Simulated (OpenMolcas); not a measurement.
# [BF4]− (tetrafluoroborate), step by step, part 2 of 3

OpenMolcas 26.06. The steps go on from the part before.

## 5. The energy along one coordinate at SC-NEVPT2(2,2)/ANO-R1 (sfX2C, pt2 variant SC-NEVPT2) (run 4)

step4.input

```
* BF4 NEVPT2
>>> EXPORT MOLCAS_PRINT=2
>>> COPY $CurrDir/step2.RasOrb $Project.RasOrb
>>> ForEach K in (1, 2, 3, 4, 5, 6, 7, 8, 9)

&gateway
  coord=$CurrDir/point$K.xyz
  basis=ANO-R1
  group=NoSym

&seward

&rasscf
  fileorb=$Project.RasOrb
  spin=1
  nactel=2 0 0
  inactive=20
  ras2=2
  orblisting=Nothing
  orbappear=Compact

&caspt2
  sc-nevpt2
  frozen=5
>>> EndDo
```

Started as:

```console
$ export MOLCAS_MEM=1860
$ pymolcas step4.input > step4.log
```

Standard output:

```text
--- Start Module: gateway ---

                                              &GATEWAY

                       available to each process: 1.9 GB of memory, 1 thread

++    Symmetry information:
      ---------------------

                    Character Table for C1

                             E
                    a        1  x, y, xy, Rz, z, xz, Ry, yz, Rx, I
--

++    Basis set information:
      ----------------------

      Basis set label: F.ANO-R...3S2P1D.

      Electronic valence basis set:
      ------------------
      Associated Effective Charge   9.000000 au
      Associated Actual Charge      9.000000 au
      Nuclear Model: Finite nucleus - Gaussian distribution
        Gaussian exponent, Xi/bohr**(-2):  5.35469E+08

      Shell  nPrim  nBasis  Cartesian Spherical Contaminant
         s      13       3        X
         p       8       2        X
         d       4       1                 X

      Basis set label: B.ANO-R...3S2P1D.

      Electronic valence basis set:
      ------------------
      Associated Effective Charge   5.000000 au
      Associated Actual Charge      5.000000 au
      Nuclear Model: Finite nucleus - Gaussian distribution
        Gaussian exponent, Xi/bohr**(-2):  7.11787E+08

      Shell  nPrim  nBasis  Cartesian Spherical Contaminant
         s      12       3        X
         p       7       2        X
         d       3       1                 X

      Basis set label: F.ANO-R...3S2P1D.

      Electronic valence basis set:
      ------------------
      Associated Effective Charge   9.000000 au
      Associated Actual Charge      9.000000 au
      Nuclear Model: Finite nucleus - Gaussian distribution
        Gaussian exponent, Xi/bohr**(-2):  5.35469E+08

      Shell  nPrim  nBasis  Cartesian Spherical Contaminant
         s      13       3        X
         p       8       2        X
         d       4       1                 X
--

++    Molecular structure info:
      -------------------------

                    ************************************************
                    **** Cartesian Coordinates / bohr, angstrom ****
                    ************************************************

     Center  Label                x              y              z                     x              y              z
        1      F1              -0.097107      -0.068367       2.387741             -0.051387      -0.036178       1.263538
        2      B2               0.000000       0.000000       0.000189              0.000000       0.000000       0.000100
        3      F3               1.793161      -1.759335      -0.863983              0.948900      -0.931000      -0.457200
        4      F4              -2.385779      -0.603012      -1.000988             -1.262500      -0.319100      -0.529700
        5      F5               0.700521       2.438314      -0.788394              0.370700       1.290300      -0.417200

                    ***************************************
                    *    InterNuclear Distances / bohr    *
                    ***************************************

               1 F1            2 B2            3 F3            4 F4            5 F5
    1 F1       0.000000
    2 B2       2.390504        0.000000
    3 F3       4.123857        2.656592        0.000000
    4 F4       4.123996        2.656675        4.338133        0.000000
    5 F5       4.124014        2.656683        4.338183        4.338215        0.000000

                    *******************************************
                    *    InterNuclear Distances / angstrom    *
                    *******************************************

               1 F1            2 B2            3 F3            4 F4            5 F5
    1 F1       0.000000
    2 B2       1.265000        0.000000
    3 F3       2.182251        1.405808        0.000000
    4 F4       2.182325        1.405852        2.295641        0.000000
    5 F5       2.182334        1.405856        2.295667        2.295684        0.000000

                    **************************************
                    *    Valence Bond Angles / degree    *
                    **************************************
                          Atom centers                 Phi
                      1 F1       2 B2       3 F3       109.47
                      1 F1       2 B2       4 F4       109.48
                      1 F1       2 B2       5 F5       109.48
                      3 F3       2 B2       4 F4       109.47
                      3 F3       2 B2       5 F5       109.47
                      4 F4       2 B2       5 F5       109.47
--

            Nuclear Potential Energy            184.57868857 au

--- Stop Module: gateway /rc=_RC_ALL_IS_WELL_ ---

--- Start Module: seward ---

                                              &SEWARD

                       available to each process: 1.9 GB of memory, 1 thread

               SEWARD will generate:
                  Multipole Moment integrals up to order  2
                  Kinetic Energy integrals
                  Nuclear Attraction integrals (finite nuclei - Gaussian type)
                  One-Electron Hamiltonian integrals
                  Velocity integrals
                  Relativistic X2C integrals
                  Orbital angular momentum around (  0.0024   0.0017  -0.0580 )
                  Velocity quadrupole around (  0.0024   0.0017  -0.0580 )
                  Atomic mean-field integrals
                  Two-Electron Repulsion integrals

                   Integrals are discarded if absolute value <: 1.00E-14
                   Integral cutoff threshold is set to       <: 1.00E-16

[... 99 lines left out ...]
                                         RASSCF iterations: Energy and convergence statistics
[... 22 lines left out ...]
      conf/sym  11     Coeff  Weight
[... 24 lines left out ...]
      Final state energy(ies):
[... 88 lines left out ...]
      Spin density orbitals for root   1 are written to the SPDORB.1 file
[... 93 lines left out ...]
      Reference energy:        -423.2354652792
[... 16 lines left out ...]
      Total energy:            -424.0710794797
[... 268 lines left out ...]
      Convergence after 11 iterations
[... 16 lines left out ...]
      Natural orbitals and occupation numbers for root  1
[... 23 lines left out ...]
::    RASSCF root number  1 Total energy:   -423.25388660
[... 97 lines left out ...]
 ###    WARNING: User changed nr of frozen orbitals.                         ###
[... 84 lines left out ...]
      Total energy:            -424.0897138195
[... 15 lines left out ...]
      Reference weight:           0.85161
[... 274 lines left out ...]
      Note: transformation to natural orbitals
[... 12 lines left out ...]
      *                                                    Final results                                                     *
[... 20 lines left out ...]
      Von Neumann Entropy (Root   1) =  0.07553
[... 142 lines left out ...]
      Imaginary shift                            0.00
[... 40 lines left out ...]
      Reference weight:           0.85008
[... 27 lines left out ...]
::    SC-NEVPT2 Root  1     Total energy:   -424.08067671
[... 260 lines left out ...]
      printout of CI-coefficients larger than  0.05 for root  1
[... 12 lines left out ...]
++    Final optimization conditions:
[... 46 lines left out ...]
      Dipole Moment (debye):
[... 129 lines left out ...]
 Compute H0 matrices for state    1
[... 29 lines left out ...]
  FINAL SC-NEVPT2 RESULT:
[... 191 lines left out ...]
      Nuclear repulsion energy =  163.86407142
[... 90 lines left out ...]
      energy=    -423.167841
[... 15 lines left out ...]
      RASSCF energy for state  1                   -423.16784100
[... 95 lines left out ...]
      Natural orbitals for root   1 are written to the RASORB.1 file
[... 92 lines left out ...]
  FINAL PC-NEVPT2 RESULT:
[... 15 lines left out ...]
      Reference energy:        -423.1678410012
[... 258 lines left out ...]
                                         RASSCF iterations: Energy and convergence statistics
[... 22 lines left out ...]
      conf/sym  11     Coeff  Weight
[... 24 lines left out ...]
      Final state energy(ies):
[... 86 lines left out ...]
      Spin density orbitals for root   1 are written to the SPDORB.1 file
[... 93 lines left out ...]
      Reference energy:        -423.1184050028
[... 16 lines left out ...]
      Total energy:            -423.9469763572
[... 265 lines left out ...]
      Convergence after 25 iterations
[... 16 lines left out ...]
      Natural orbitals and occupation numbers for root  1
[... 23 lines left out ...]
::    RASSCF root number  1 Total energy:   -423.07510897
[... 96 lines left out ...]
 ###    WARNING: User changed nr of frozen orbitals.                         ###
[... 84 lines left out ...]
      Total energy:            -423.9048852992
[... 15 lines left out ...]
      Reference weight:           0.84539
[... 271 lines left out ...]
      Note: transformation to natural orbitals
[... 12 lines left out ...]
      *                                                    Final results                                                     *
[... 20 lines left out ...]
      Von Neumann Entropy (Root   1) =  0.14131
[... 142 lines left out ...]
      Imaginary shift                            0.00
[... 40 lines left out ...]
      Reference weight:           0.84462
[... 27 lines left out ...]
::    SC-NEVPT2 Root  1     Total energy:   -423.86862969
[... 260 lines left out ...]
      printout of CI-coefficients larger than  0.05 for root  1
[... 12 lines left out ...]
++    Final optimization conditions:
[... 46 lines left out ...]
      Dipole Moment (debye):
[... 13 lines left out ...]
      LoProp population analysis for root number:  1
      -----------------------------------------------

++    LoProp analysis:
      ----------------

++    Static properties:
      ------------------

      LoProp Charges per center

                   F1       B2       F3       F4       F5
      Nuclear      9.0000   5.0000   9.0000   9.0000   9.0000
      Electronic  -9.9556  -4.1608  -9.2945  -9.2946  -9.2946

      Total       -0.9556   0.8392  -0.2945  -0.2946  -0.2946
--

      Natural Bond Order analysis for root number:  1

++    Natural Bond Order analysis
      ---------------------------
      Based on LoProp computed density
      -------------------------------------------------------------------------------------
      Atom A       Atom B       Bond Order
      -------------------------------------------------------------------------------------
      NBO located      1.000 non-bonded electrons on atom F1
      NBO located      1.016 non-bonded electrons on atom F1
      NBO located      0.995 non-bonded electrons on atom B2
      NBO located      1.000 non-bonded electrons on atom F3
      NBO located      1.000 non-bonded electrons on atom F4
      NBO located      1.012 non-bonded electrons on atom F4
      NBO located      1.000 non-bonded electrons on atom F5
      NBO located      1.018 non-bonded electrons on atom F5
      The remaining   14.269 electrons are to be considered as diffuse
--

--

      Average orbitals are written to the RASORB file
      Natural orbitals for root   1 are written to the RASORB.1 file
      Spin density orbitals for root   1 are written to the SPDORB.1 file

--- Stop Module: rasscf /rc=_RC_ALL_IS_WELL_ ---
--- Module rasscf spent 6 seconds ---

--- Start Module: caspt2 ---

                                              &CASPT2

                       available to each process: 1.9 GB of memory, 1 thread

 ###############################################################################
 ###    WARNING: User changed nr of frozen orbitals.                         ###
 ###############################################################################

++    Wave function specifications:
      -----------------------------

      Number of closed shell electrons          30
      Number of electrons in active shells       2
      Max number of holes in RAS1 space          0
      Max number of electrons in RAS3 space      0
      Number of inactive orbitals               15
      Number of active orbitals                  2
      Number of secondary orbitals              48
      Spin quantum number                      0.0
      State symmetry                             1
      Number of CSFs                             3
      Number of CASSCF root(s) available         1
      NEVPT2 state passed to geometry opt.       1
      A file JOBMIX will be created
      This is a CASSCF or RASSCF reference function
--

++    Orbital specifications:
      -----------------------

      Symmetry species                           1
                                                 a
      Frozen orbitals                            5
      Inactive orbitals                         15
      Active orbitals                            2
      Secondary orbitals                        48
      Deleted orbitals                           0
      Number of basis functions                 70
--

++    NEVPT2 specifications:
      ----------------------

      Type of calculation                        SS-NEVPT2
      Internal contraction for energies          partially and strongly contracted
                                                 (PC-NEVPT2 and SC-NEVPT2)
      Denominator threshold for SC-NEVPT2        1.00E-09
      Fock operator                              state-specific
      0th-order Hamiltonian                      DYALL
      IPEA shift                                 0.00
      Real shift                                 0.00
      Imaginary shift                            0.00
      The input orbitals will be transformed to quasi-canonical
--

--------------------------------------------------------------------------------
 Estimated memory requirements:
  POLY3 :                   250070
  RHS:                      399570
  SIGMA :                   532240
  PRPCTL:                        0
 Available workspace:    232487328

++ NEVPT2 computation for group   1

********************************************************************************
 Multi-State initialization phase begins for group   1
--------------------------------------------------------------------------------
********************************************************************************
 Compute H0 matrices for state    1
--------------------------------------------------------------------------------
--------------------------------------------------------------------------------
 H0 matrices have been computed.

********************************************************************************
  NEVPT2 EQUATION SOLUTION
--------------------------------------------------------------------------------

  Total nr of NEVPT2 parameters:
   Before reduction:      361665
   After  reduction:      354582

 Variance of |WF0>:       4.4522833781
-----------------------------------------------------------------------------------------------------------------------------

  FINAL PC-NEVPT2 RESULT:

      Reference energy:        -423.0076063348
      E2 (Non-variational):      -0.8314381537
      E2 (Variational):          -0.8314381537
      Total energy:            -423.8390444885
      Residual norm:              0.0000000000
      Reference weight:           0.84528

      Contributions to the PC-NEVPT2 correlation energy
      Active & Virtual Only:         -0.0069769604
      One Inactive Excited:          -0.0803376606
      Two Inactive Excited:          -0.7441235327

  FINAL SC-NEVPT2 RESULT:

      Reference energy:        -423.0076063348
      E2 (Non-variational):      -0.8313171624
      E2 (Variational):          -0.8313171624
      Total energy:            -423.8389234972
      Residual norm:              0.0000000000
      Reference weight:           0.84534

      Contributions to the SC-NEVPT2 correlation energy
      Active & Virtual only:         -0.0069769644
      One Inactive Excited:          -0.0802281019
      Two Inactive Excited:          -0.7441120961

   (Skip denominator check etc. with SC-NEVPT2 wavefunction)

   (Skipping property calculation,
    use PROP keyword to activate)
--

  Total SC-NEVPT2 energies:
::    SC-NEVPT2 Root  1     Total energy:   -423.83892350

  A NEW JOBIPH FILE NAMED 'JOBMIX' IS PREPARED.
********************************************************************************
--- Stop Module: caspt2 /rc=_RC_ALL_IS_WELL_ ---

>>> END FOREACH

.##################.
.# Happy landing! #.
.##################.

    Timing: Wall=117.28 User=101.13 System=15.04
```

It took 2 min on 1 thread of Intel Xeon Platinum 8259CL at 2.50GHz (Skylake/Cascade Lake), shared host; peak memory 0.44 GiB.

The scan, from its lowest point:

| B2–F1 (Å) | energy (kJ/mol) |
| --- | --- |
| 1.265 | 48.7 |
| 1.406 | 0.0 |
| 1.546 | 23.5 |
| 1.757 | 110.5 |
| 2.038 | 240.9 |
| 2.390 | 374.5 |
| 2.811 | 485.8 |
| 3.374 | 580.2 |
| 4.217 | 658.2 |

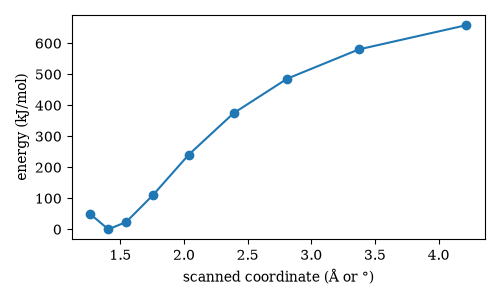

Energy along the scan.

(Continued in part 3 of 3.)
